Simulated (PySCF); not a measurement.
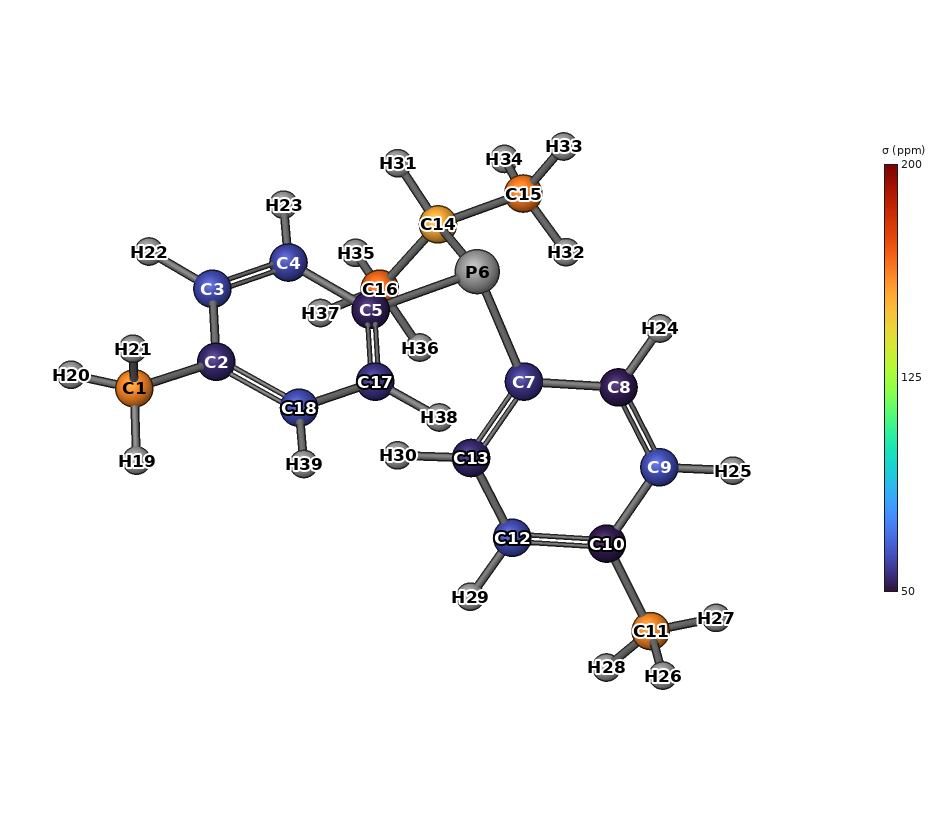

Atoms are coloured by their isotropic NMR shieldings (C only, the others grey). The geometry was computed by an optimisation with GFN2-xTB. No frequency run is at hand to confirm it as a minimum. Properties computed with GIAO KT3/pcSseg-1 NMR shielding, non-relativistic, gas phase (PySCF 2.14.0).

List the isotropic NMR shieldings of the C atoms.

```
atom  σ (ppm)
  C1    160.5
  C2     55.1
  C3     62.6
  C4     61.3
  C5     53.4
  C7     57.5
  C8     52.7
  C9     63.1
 C10     52.2
 C11    160.4
 C12     62.9
 C13     55.1
 C14    153.4
 C15    163.3
 C16    166.7
 C17     57.3
 C18     62.8
```

The geometry is semi-empirical. Around P such bond lengths and angles can be off by a tenth of an ångström or more and by several degrees, and values that hang on the shape move with them.

Cost: the KT3/pcSseg-1 NMR shielding run behind this (39 atoms in its input) took 45 s of wall time on one thread of Arm Neoverse V1, with a peak memory of 0.59 GiB. The host was shared, so the time is rough.
